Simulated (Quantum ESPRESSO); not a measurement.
# FePt (Tetraferroplatinum): parallel and opposed starts

Aim: find out which collinear order of FePt (Tetraferroplatinum) costs least.

Main program and level: Quantum ESPRESSO 7.5; PBEsol; plane waves with GBRV 1.5 PBEsol potentials, no spin-orbit coupling.

## 1. Starting point

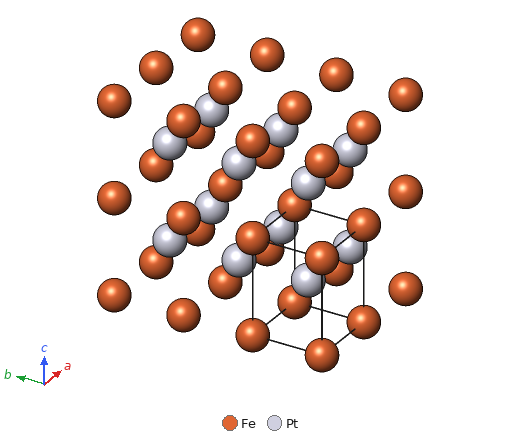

The cell as given, from a free direction (iron orange, platinum light grey). 2×3×2 cells are drawn. Some periodic images of atoms are drawn too.

The cell comes from the Crystallography Open Database.

## 2. Run 1, typed as ferro +

The signs are those of the starting moments on the seeded atoms, the atoms that are given a moment.

Contents of pw.in:

```
&CONTROL
  calculation = 'scf'
  prefix = 'pwscf'
  outdir = './tmp'
  pseudo_dir = './pseudo'
  disk_io = 'nowf'
/
&SYSTEM
  ibrav = 0
  celldm(1) = 8
  nat = 2
  ntyp = 2
  ecutwfc = 40
  ecutrho = 280
  nbnd = 24
  occupations = 'smearing'
  smearing = 'fd'
  degauss = 0.00734986
  nspin = 2
  starting_magnetization(1) = 0.175
  starting_magnetization(2) = 0
/
&ELECTRONS
  conv_thr = 4d-09
  electron_maxstep = 150
  mixing_beta = 0.3
/
ATOMIC_SPECIES
Fe     55.8450 fe_pbesol_v1.5.uspp.F.UPF
Pt    195.0840 pt_pbesol_v1.4.uspp.F.UPF
CELL_PARAMETERS alat
   0.6433336375523    0.0000000000000    0.0000000000000
   0.0000000000000    0.6433336375523    0.0000000000000
   0.0000000000000    0.0000000000000    0.8787226479510
ATOMIC_POSITIONS crystal
Fe      0.0000000000    0.0000000000    0.0000000000
Pt      0.5000000000    0.5000000000    0.5000000000
K_POINTS automatic
10 10 10 0 0 0
```

The run is started by

```sh
> OMP_NUM_THREADS=1 mpirun -n 4 pw.x -nk 4 -in pw.in > pw.out
```

The log of the run:

```text
Program PWSCF v.7.5 starts

     Message from routine setup:
     using ibrav=0 with symmetry is DISCOURAGED, use correct ibrav instead

     K-points division:     npool     =       4
     Subspace diagonalization in iterative solution of the eigenvalue problem:

     G-vector sticks info
     --------------------
     sticks:   dense  smooth     PW     G-vecs:    dense   smooth      PW
     Sum         593     341    109                14725     6385    1205

     Using Slab Decomposition

     bravais-lattice index     =            0
     lattice parameter (alat)  =       8.0000  a.u.
     unit-cell volume          =     186.2063 (a.u.)^3
     number of atoms/cell      =            2
     number of atomic types    =            2
     number of electrons       =        32.00
     number of Kohn-Sham states=           24
     kinetic-energy cutoff     =      40.0000  Ry
     charge density cutoff     =     280.0000  Ry
     scf convergence threshold =      4.0E-09
     mixing beta               =       0.3000
     number of iterations used =            8  plain     mixing
     Exchange-correlation= SLA  PW   PSX  PSC
                           (   1   4  10   8   0   0   0)

     celldm(1)=   8.000000  celldm(2)=   0.000000  celldm(3)=   0.000000
     celldm(4)=   0.000000  celldm(5)=   0.000000  celldm(6)=   0.000000

     crystal axes: (cart. coord. in units of alat)
               a(1) = (   0.643334   0.000000   0.000000 )
               a(2) = (   0.000000   0.643334   0.000000 )
               a(3) = (   0.000000   0.000000   0.878723 )

     reciprocal axes: (cart. coord. in units 2 pi/alat)
               b(1) = (  1.554403  0.000000  0.000000 )
               b(2) = (  0.000000  1.554403  0.000000 )
               b(3) = (  0.000000  0.000000  1.138016 )

     PseudoPot. # 1 for Fe read from file:
     fe_pbesol_v1.5.uspp.F.UPF
     Pseudo is Ultrasoft + core correction, Zval = 16.0
     Generated by new atomic code, or converted to UPF format
     Using radial grid of  861 points,  6 beta functions with:
                l(1) =   0
                l(2) =   0
                l(3) =   1
                l(4) =   1
                l(5) =   2
                l(6) =   2
     Q(r) pseudized with  8 coefficients,  rinner =    1.000   1.000   1.000
                                                       1.000   1.000

     PseudoPot. # 2 for Pt read from file:
     pt_pbesol_v1.4.uspp.F.UPF
     Pseudo is Ultrasoft + core correction, Zval = 16.0
     Generated by new atomic code, or converted to UPF format
     Using radial grid of  985 points,  6 beta functions with:
                l(1) =   0
                l(2) =   0
                l(3) =   1
                l(4) =   1
                l(5) =   2
                l(6) =   2
     Q(r) pseudized with  8 coefficients,  rinner =    1.300   1.300   1.300
                                                       1.300   1.300

     atomic species   valence    mass     pseudopotential
     Fe               16.00    55.84500     Fe( 1.00)
     Pt               16.00   195.08400     Pt( 1.00)

     Starting magnetic structure
     atomic species   magnetization
     Fe              0.175
     Pt              0.000

     16 Sym. Ops., with inversion, found

   Cartesian axes

     site n.     atom                  positions (alat units)
         1        Fe     tau(   1) = (   0.0000000   0.0000000   0.0000000  )
         2        Pt     tau(   2) = (   0.3216668   0.3216668   0.4393613  )

     number of k points=   126  Fermi-Dirac smearing, width (Ry)=  0.0073

     Number of k-points >= 100: set verbosity='high' to print them.

     Dense  grid:    14725 G-vectors     FFT dimensions: (  27,  27,  40)

     Smooth grid:     6385 G-vectors     FFT dimensions: (  24,  24,  30)

     Check: negative core charge=   -0.000027
     Generating pointlists ...
     new r_m :   0.2609 (alat units)  2.0870 (a.u.) for type    1
     new r_m :   0.2609 (alat units)  2.0870 (a.u.) for type    2

     Initial potential from superposition of free atoms

     starting charge      30.5000, renormalised to      32.0000

     negative rho (up, down):  9.791E-02 9.798E-02
     Starting wfcs are   25 randomized atomic wfcs

     Self-consistent Calculation

     iteration #  1     ecut=    40.00 Ry     beta= 0.30
     Davidson diagonalization with overlap
     ethr =  1.00E-02,  avg # of iterations =  4.2

     negative rho (up, down):  9.072E-02 9.070E-02

     total energy              =    -458.29291875 Ry
     estimated scf accuracy    <       8.17336413 Ry

     total magnetization       =     0.78 Bohr mag/cell
     absolute magnetization    =     0.96 Bohr mag/cell

     iteration #  2     ecut=    40.00 Ry     beta= 0.30
     Davidson diagonalization with overlap
     ethr =  1.00E-02,  avg # of iterations =  2.1

     negative rho (up, down):  9.141E-02 9.137E-02

     total energy              =    -459.71411338 Ry
     estimated scf accuracy    <      14.03362189 Ry

     total magnetization       =     0.78 Bohr mag/cell
     absolute magnetization    =     0.86 Bohr mag/cell

     iteration #  3     ecut=    40.00 Ry     beta= 0.30
     Davidson diagonalization with overlap
     ethr =  1.00E-02,  avg # of iterations =  2.1

     negative rho (up, down):  9.096E-02 9.010E-02

     total energy              =    -460.72909838 Ry
     estimated scf accuracy    <       0.26475030 Ry

     total magnetization       =     2.94 Bohr mag/cell
     absolute magnetization    =     2.97 Bohr mag/cell

     [... further iterations left out ...]

     iteration # 11     ecut=    40.00 Ry     beta= 0.30
     Davidson diagonalization with overlap
     ethr =  1.31E-08,  avg # of iterations =  2.4

     negative rho (up, down):  9.060E-02 8.663E-02

     total energy              =    -460.78288582 Ry
     estimated scf accuracy    <       0.00000851 Ry

     total magnetization       =     3.35 Bohr mag/cell
     absolute magnetization    =     3.51 Bohr mag/cell

     iteration # 12     ecut=    40.00 Ry     beta= 0.30
     Davidson diagonalization with overlap
     ethr =  1.31E-08,  avg # of iterations =  1.6

     negative rho (up, down):  9.061E-02 8.663E-02

     total energy              =    -460.78288688 Ry
     estimated scf accuracy    <       0.00000020 Ry

     total magnetization       =     3.35 Bohr mag/cell
     absolute magnetization    =     3.50 Bohr mag/cell

     iteration # 13     ecut=    40.00 Ry     beta= 0.30
     Davidson diagonalization with overlap
     ethr =  6.22E-10,  avg # of iterations =  2.1

     negative rho (up, down):  9.061E-02 8.663E-02

     total energy              =    -460.78288697 Ry
     estimated scf accuracy    <       0.00000009 Ry

     total magnetization       =     3.35 Bohr mag/cell
     absolute magnetization    =     3.51 Bohr mag/cell

     iteration # 14     ecut=    40.00 Ry     beta= 0.30
     Davidson diagonalization with overlap
     ethr =  2.79E-10,  avg # of iterations =  1.3

     negative rho (up, down):  9.061E-02 8.663E-02

     Magnetic moment per site  (integrated on atomic sphere of radius R)
     atom   1 (R=0.261)  charge= 14.7142  magn=  3.0015
     atom   2 (R=0.261)  charge= 13.7922  magn=  0.3981

     End of self-consistent calculation

     Number of k-points >= 100: set verbosity='high' to print the bands.

     the Fermi energy is    19.8242 ev

!    total energy              =    -460.78288700 Ry
     estimated scf accuracy    <          1.3E-09 Ry
     smearing contrib. (-TS)   =      -0.00317272 Ry
     internal energy E=F+TS    =    -460.77971428 Ry

     The total energy is F=E-TS. E is the sum of the following terms:
     one-electron contribution =    -144.07512222 Ry
     hartree contribution      =      95.19565140 Ry
     xc contribution           =     -85.62683224 Ry
     ewald contribution        =    -326.27341122 Ry

     total magnetization       =     3.35 Bohr mag/cell
     absolute magnetization    =     3.51 Bohr mag/cell

     convergence has been achieved in  14 iterations

=------------------------------------------------------------------------------=
   JOB DONE.
=------------------------------------------------------------------------------=
```

The job ended after 18 s (4 MPI ranks of Intel Xeon Platinum 8488C (Sapphire Rapids), shared host; peak memory 0.36 GiB; 71 s of CPU time).

Spin moment in the atom's sphere by atom:

```
atom  spin moment in the atom's sphere (μB)
 Fe1                                   3.00
 Pt2                                   0.40
```

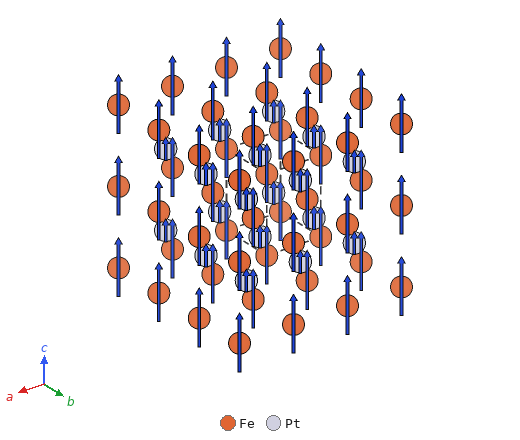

Spin moment in the atom's sphere as arrows, the longest 3.00 μB. Up and down stand for the sign. Arrows give size and sign along the axis of quantisation, drawn up and down the page. Each arrow also spans its atom, so small moments look longer than they are. 3×3×2 cells are drawn. Some periodic images of atoms are drawn too.

Read from the output:

```
smearing term TS       : 0.04317 eV
magnetization          : 3.35 μB
absolute magnetization : 3.505 μB
final state            : ferromagnetic
```

## 3. Run 2 (antiferro q=(0,1/2,0) +−)

This order needs a doubled cell of 4 atoms. The wavevector q is in fractions of the reciprocal vectors of the crystal's primitive cell, as the cells of these inputs are built from it; moments change sign between cells as cos(2π q·R).

Contents of pw.in:

```
&CONTROL
  calculation = 'scf'
  prefix = 'pwscf'
  outdir = './tmp'
  pseudo_dir = './pseudo'
  disk_io = 'nowf'
/
&SYSTEM
  ibrav = 0
  celldm(1) = 8
  nat = 4
  ntyp = 3
  ecutwfc = 40
  ecutrho = 280
  nbnd = 42
  occupations = 'smearing'
  smearing = 'fd'
  degauss = 0.00734986
  nspin = 2
  starting_magnetization(1) = 0.175
  starting_magnetization(2) = -0.175
  starting_magnetization(3) = 0
/
&ELECTRONS
  conv_thr = 8d-09
  electron_maxstep = 150
  mixing_beta = 0.3
/
ATOMIC_SPECIES
Fe1    55.8450 fe_pbesol_v1.5.uspp.F.UPF
Fe2    55.8450 fe_pbesol_v1.5.uspp.F.UPF
Pt    195.0840 pt_pbesol_v1.4.uspp.F.UPF
CELL_PARAMETERS alat
   0.6433336375523    0.0000000000000    0.0000000000000
   0.0000000000000    1.2866672751046    0.0000000000000
   0.0000000000000    0.0000000000000    0.8787226479510
ATOMIC_POSITIONS crystal
Fe1     0.0000000000    0.0000000000    0.0000000000
Fe2     0.0000000000    0.5000000000    0.0000000000
Pt      0.5000000000    0.2500000000    0.5000000000
Pt      0.5000000000    0.7500000000    0.5000000000
K_POINTS automatic
10 5 10 0 0 0
```

The log of the run:

```text
[banner, memory and clock lines left out]
Program PWSCF v.7.5 starts

     Message from routine setup:
     using ibrav=0 with symmetry is DISCOURAGED, use correct ibrav instead

     bravais-lattice index     =            0
     lattice parameter (alat)  =       8.0000  a.u.
     unit-cell volume          =     372.4125 (a.u.)^3
     number of atoms/cell      =            4
     number of atomic types    =            3
     number of electrons       =        64.00
     number of Kohn-Sham states=           42
     kinetic-energy cutoff     =      40.0000  Ry
     charge density cutoff     =     280.0000  Ry
     scf convergence threshold =      8.0E-09
     mixing beta               =       0.3000
     number of iterations used =            8  plain     mixing
     Exchange-correlation= SLA  PW   PSX  PSC
                           (   1   4  10   8   0   0   0)

     celldm(1)=   8.000000  celldm(2)=   0.000000  celldm(3)=   0.000000
     celldm(4)=   0.000000  celldm(5)=   0.000000  celldm(6)=   0.000000

     crystal axes: (cart. coord. in units of alat)
               a(1) = (   0.643334   0.000000   0.000000 )
               a(2) = (   0.000000   1.286667   0.000000 )
               a(3) = (   0.000000   0.000000   0.878723 )

     reciprocal axes: (cart. coord. in units 2 pi/alat)
               b(1) = (  1.554403  0.000000  0.000000 )
               b(2) = (  0.000000  0.777202  0.000000 )
               b(3) = (  0.000000  0.000000  1.138016 )

     PseudoPot. # 1 for Fe read from file:
     fe_pbesol_v1.5.uspp.F.UPF
     Pseudo is Ultrasoft + core correction, Zval = 16.0

     PseudoPot. # 2 for Fe read from file:
     fe_pbesol_v1.5.uspp.F.UPF
     Pseudo is Ultrasoft + core correction, Zval = 16.0

     PseudoPot. # 3 for Pt read from file:
     pt_pbesol_v1.4.uspp.F.UPF
     Pseudo is Ultrasoft + core correction, Zval = 16.0

     atomic species   valence    mass     pseudopotential
     Fe1              16.00    55.84500     Fe( 1.00)
     Fe2              16.00    55.84500     Fe( 1.00)
     Pt               16.00   195.08400     Pt( 1.00)

     Starting magnetic structure
     atomic species   magnetization
     Fe1             0.175
     Fe2            -0.175
     Pt              0.000

      8 Sym. Ops., with inversion, found

   Cartesian axes

     site n.     atom                  positions (alat units)
         1        Fe1    tau(   1) = (   0.0000000   0.0000000   0.0000000  )
         2        Fe2    tau(   2) = (   0.0000000   0.6433336   0.0000000  )
         3        Pt     tau(   3) = (   0.3216668   0.3216668   0.4393613  )
         4        Pt     tau(   4) = (   0.3216668   0.9650005   0.4393613  )

     number of k points=   108  Fermi-Dirac smearing, width (Ry)=  0.0073

     Number of k-points >= 100: set verbosity='high' to print them.

     Dense  grid:    29465 G-vectors     FFT dimensions: (  27,  60,  40)

     Smooth grid:    12725 G-vectors     FFT dimensions: (  24,  45,  30)

     Check: negative core charge=   -0.000028
     Generating pointlists ...
     new r_m :   0.2609 (alat units)  2.0870 (a.u.) for type    1
     new r_m :   0.2609 (alat units)  2.0870 (a.u.) for type    2
     new r_m :   0.2609 (alat units)  2.0870 (a.u.) for type    3

     Initial potential from superposition of free atoms

     starting charge      61.0000, renormalised to      64.0000

     negative rho (up, down):  1.948E-01 1.948E-01
     Starting wfcs are   50 randomized atomic wfcs

     Self-consistent Calculation

     iteration #  1     ecut=    40.00 Ry     beta= 0.30
     Davidson diagonalization with overlap
     ethr =  1.00E-02,  avg # of iterations =  2.3

     negative rho (up, down):  1.799E-01 1.799E-01

     total energy              =    -916.33968015 Ry
     estimated scf accuracy    <      16.83736563 Ry

     total magnetization       =    -0.00 Bohr mag/cell
     absolute magnetization    =     1.88 Bohr mag/cell

     iteration #  2     ecut=    40.00 Ry     beta= 0.30
     Davidson diagonalization with overlap
     ethr =  1.00E-02,  avg # of iterations =  2.9

     negative rho (up, down):  1.811E-01 1.811E-01

     total energy              =    -919.55577896 Ry
     estimated scf accuracy    <      28.80884299 Ry

     total magnetization       =     0.00 Bohr mag/cell
     absolute magnetization    =     2.05 Bohr mag/cell

     [... further iterations left out ...]

     iteration # 16     ecut=    40.00 Ry     beta= 0.30
     Davidson diagonalization with overlap
     ethr =  4.06E-11,  avg # of iterations =  2.2

     negative rho (up, down):  1.748E-01 1.748E-01

     total energy              =    -921.56364875 Ry
     estimated scf accuracy    <       0.00000007 Ry

     total magnetization       =     0.00 Bohr mag/cell
     absolute magnetization    =     6.27 Bohr mag/cell

     iteration # 17     ecut=    40.00 Ry     beta= 0.30
     Davidson diagonalization with overlap
     ethr =  4.06E-11,  avg # of iterations =  1.6

     negative rho (up, down):  1.748E-01 1.748E-01

     Magnetic moment per site  (integrated on atomic sphere of radius R)
     atom   1 (R=0.261)  charge= 14.7154  magn=  2.9511
     atom   2 (R=0.261)  charge= 14.7153  magn= -2.9511
     atom   3 (R=0.261)  charge= 13.7830  magn= -0.0000
     atom   4 (R=0.261)  charge= 13.7830  magn= -0.0000

     End of self-consistent calculation

     Number of k-points >= 100: set verbosity='high' to print the bands.

     the Fermi energy is    20.0221 ev

!    total energy              =    -921.56364876 Ry
     estimated scf accuracy    <          3.4E-09 Ry
     smearing contrib. (-TS)   =      -0.00892745 Ry
     internal energy E=F+TS    =    -921.55472132 Ry

     The total energy is F=E-TS. E is the sum of the following terms:
     one-electron contribution =    -288.00569887 Ry
     hartree contribution      =     190.19523570 Ry
     xc contribution           =    -171.19743571 Ry
     ewald contribution        =    -652.54682244 Ry

     total magnetization       =    -0.00 Bohr mag/cell
     absolute magnetization    =     6.27 Bohr mag/cell

     convergence has been achieved in  17 iterations
```

The job ended after 68 s (4 MPI ranks; peak memory 0.6 GiB).

Spin moment in the atom's sphere by atom:

```csv
atom,spin moment in the atom's sphere (μB)
Fe1,2.95
Fe2,-2.95
Pt3,0.00
Pt4,0.00
```

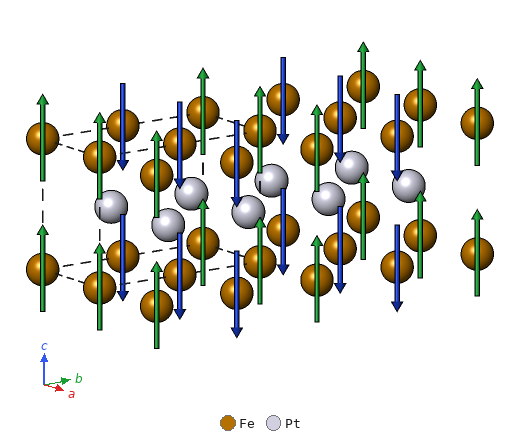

Spin moment in the atom's sphere as arrows, the longest 2.95 μB. Up and down stand for the sign. Arrows give size and sign along the axis of quantisation, drawn up and down the page. The two directions have two colours. 2×2×1 cells are drawn. Some periodic images of atoms are drawn too.

Numbers from this step:

| Quantity | Value |
| --- | --- |
| smearing term TS | 0.1215 eV |
| magnetization | 0 μB |
| absolute magnetization | 6.268 μB |
| final state | antiferromagnetic |

(Continued in part 2 of 2.)

[Logs and program files are shortened in this print: banners, set-up blocks, solver, clock and traceback lines can be left out without a mark of their own.]

[Logs are printed without paths, hosts, clocks, repeated set-up lines and the standing remarks that a program may print on its own settings, such as how far it seeks lower states.]

[Hosts, paths, dates, database ids (printed as entryN), source tags and the programs' standing remarks are cut or masked in the printed files.]

[Where a cell is said to come from a database of computed structures, the database is the Materials Project.]
